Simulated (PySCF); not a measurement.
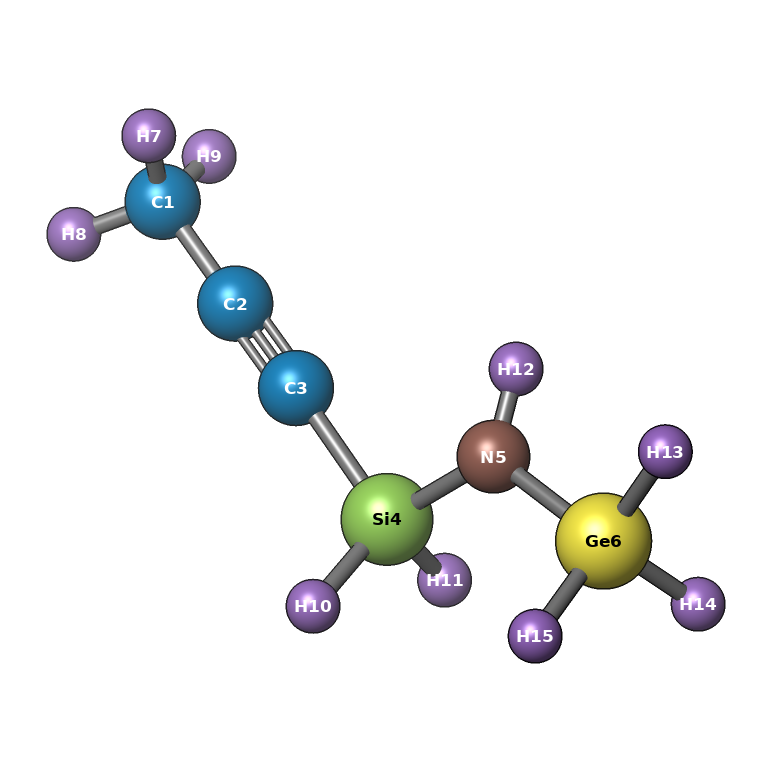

The computed structure is the end point of a GFN2-xTB optimisation. No frequency run is at hand to confirm it as a minimum. Electric field gradients from the ground-state density, B3LYP/pcJ-1 (pcSseg-1 on Ge) (PySCF 2.14.0), non-relativistic apart from any core potentials.

Give the largest field-gradient component, the quadrupole coupling constant and the asymmetry for 14N at N5 (Q = 20.44 mb), 73Ge at Ge6 (Q = −196 mb), 2H at H7 (Q = 2.86 mb), 2H at H8 (Q = 2.86 mb).

```csv
atom,V_zz (a.u.),e²qQ/h (MHz),η
N5,−0.858,−4.12,0.31
Ge6,0.794,−36.6,0.08
H7,0.298,0.200,0.03
H8,0.298,0.200,0.04
```

The geometry is semi-empirical. Around Ge, Si such bond lengths and angles can be off by a tenth of an ångström or more and by several degrees, and values that hang on the shape move with them.

Timing: the PySCF run behind this (15 atoms in its input) took 2.4 min of wall time on one thread of Arm Neoverse N1, with a peak memory of 1.1 GiB. The host was shared, so the time is rough.
